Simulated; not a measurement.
# The network of 83GeO₂–8Al₂O₃–8SrO (mol %) glass

An 83GeO₂–8Al₂O₃–8SrO (mol %) glass at 3.81 g/cm³. The cell comes from a melt at 4000 K, run with the pair potential of Pedone and co-workers (2006) and cooled to 300 K at 10 K/ps. After that the atoms were relaxed with LDA in the fixed cell. At this density LDA finds a pressure of −3.8 GPa: the cell would rather shrink.

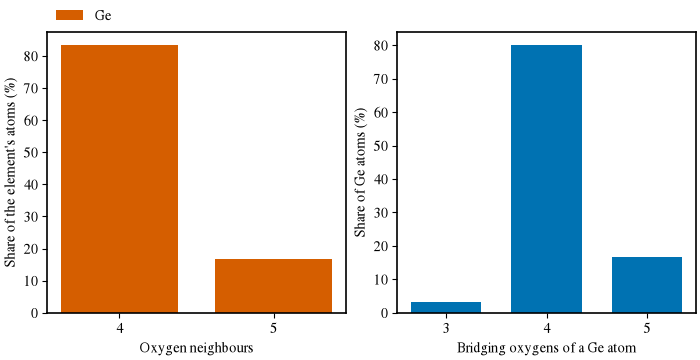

Of the 30 Ge atoms 25 have four oxygen neighbours and 5 have five. Bonds to Sr aren't counted here. An oxygen bridges where it is bound to two or more Ge or Al atoms: 71 of the 72 oxygens do, 1 hangs on one such atom. On average a Ge atom has 4.13 bridging oxygens. Of the 82 pairs of neighbouring units (each a Ge or Al atom with its oxygens), 79 share a corner and 3 an edge. Real glass of this kind has fewer aluminium atoms without exactly four oxygens; some of these come from the fast quench.

Unless a measurement is named, the values are calculated.

Cost of the run (relaxation of atoms, LDA, SrAl2Ge10O24, 111 atoms, k-mesh 1×1×1, cutoff 420 eV): 4.1 min of wall time on 4 threads of Intel Xeon Platinum 8488C (Sapphire Rapids), shared host.
